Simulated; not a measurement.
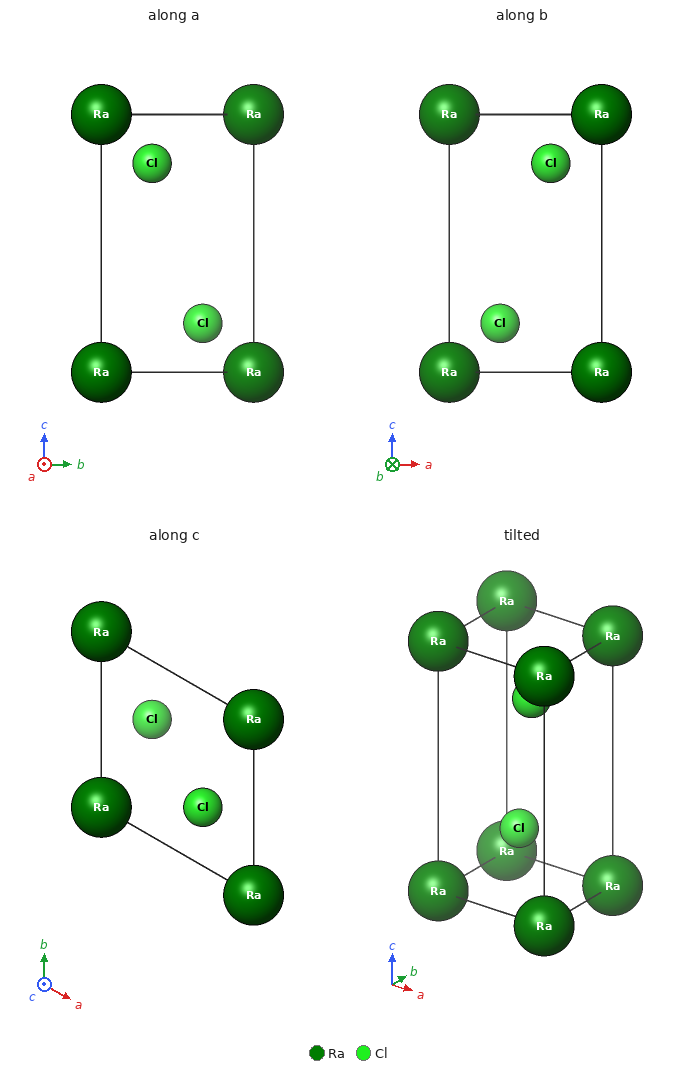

Spheres-only drawing of the structure, looking along the a axis, along the b axis, along the c axis and slightly off an axis. The wireframe shows the conventional unit cell.

Lattice parameters: a = 4.9682 Å, b = 4.9682 Å, c = 7.2901 Å, α = 90.000°, β = 90.000°, γ = 120.000°.

> Turn the picture into a CIF with its space group and independent sites, with free fractional coordinates to two decimals.

```cif
data_structure
_symmetry_space_group_name_H-M 'P -3 m 1'
_symmetry_Int_Tables_number 164
_cell_length_a 4.9682
_cell_length_b 4.9682
_cell_length_c 7.2901
_cell_angle_alpha 90.000
_cell_angle_beta 90.000
_cell_angle_gamma 120.000
_cell_volume 155.83
loop_
_atom_site_label
_atom_site_type_symbol
_atom_site_symmetry_multiplicity
_atom_site_Wyckoff_symbol
_atom_site_fract_x
_atom_site_fract_y
_atom_site_fract_z
_atom_site_occupancy
Ra1 Ra 1 a 0.00 0.00 0.00 1
Cl1 Cl 2 d 0.3333 0.6667 0.19 1
```

It goes back to a structure type filled with these elements by a generator (whether the compound takes this form wasn't checked). Earlier steps of the study may have refined or changed the cell and positions. It was set up as input for a calculation with the program.

Run time: the HSE06 single point behind this (3 atoms in its input) was stopped at its time limit after 24 min of wall time on 4 threads (processor not recorded). Command: `dft run input.yaml --threads 4 --pin off --max-ram 6144MiB --backend cpu --events-out ev --progress --plain --runs-dir out`. The program was a development build.
